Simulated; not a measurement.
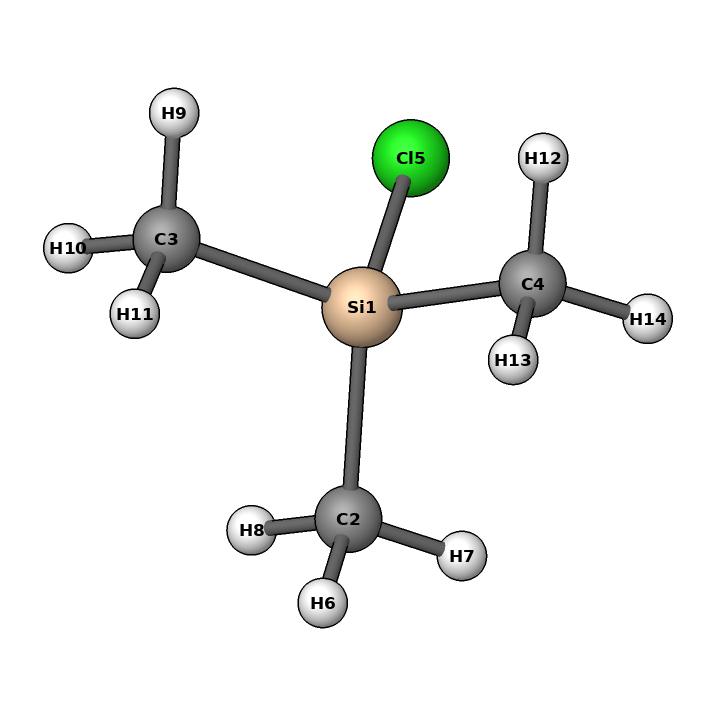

The questions are on Mulliken charges. Computed geometry: PBE0-D4/def2-TZVP optimisation. Properties computed with RKS PBE0-D4/def2-TZVP.

List the Mulliken charges.

| atom | value (e) |
| --- | --- |
| Si1 | 0.45 |
| C2 | −0.48 |
| C3 | −0.48 |
| C4 | −0.48 |
| Cl5 | −0.29 |
| H6 | 0.13 |
| H7 | 0.14 |
| H8 | 0.14 |
| H9 | 0.14 |
| H10 | 0.14 |
| H11 | 0.13 |
| H12 | 0.14 |
| H13 | 0.13 |
| H14 | 0.14 |

Mulliken values depend strongly on the basis set and can even reverse the polarity of a bond.

The PBE0-D4/def2-TZVP relaxation behind this (14 atoms in its input) took 11 s of wall time on 8 threads of Intel Xeon at 2.7 GHz. The host was shared, so the time is rough. The program was a development build.
